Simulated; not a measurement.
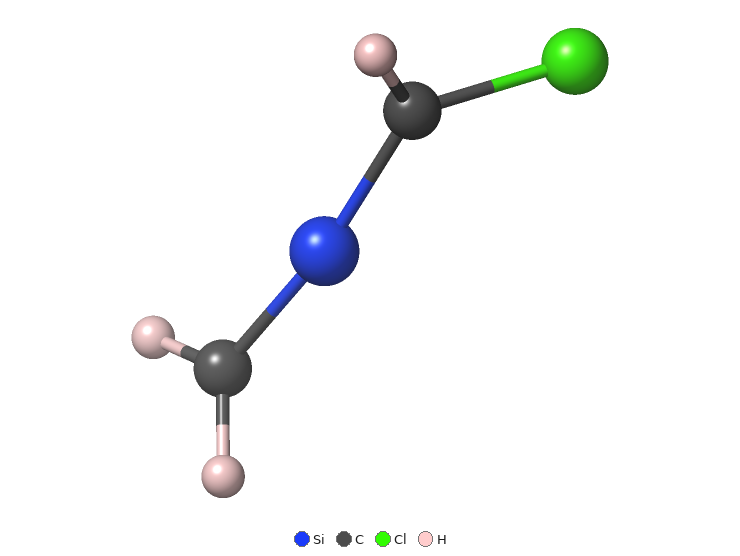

The picture comes from a calculation with the program.

Ball-and-stick drawing of a structure.

### Give the formula.

C₂H₃ClSi, 7 atoms: 2 carbon, 3 hydrogen, 1 chlorine and 1 silicon.

### Count the bonded pairs by element.

3 C–H, 2 C–Si, 1 C–Cl. Sticks follow a distance rule.

Time and hardware: the PBE0-D4/def2-TZVP run behind this (7 atoms in its input) took 76 s (wall time) on 2 threads of AMD EPYC 7B13. The host was shared with other jobs. The program was a development build.
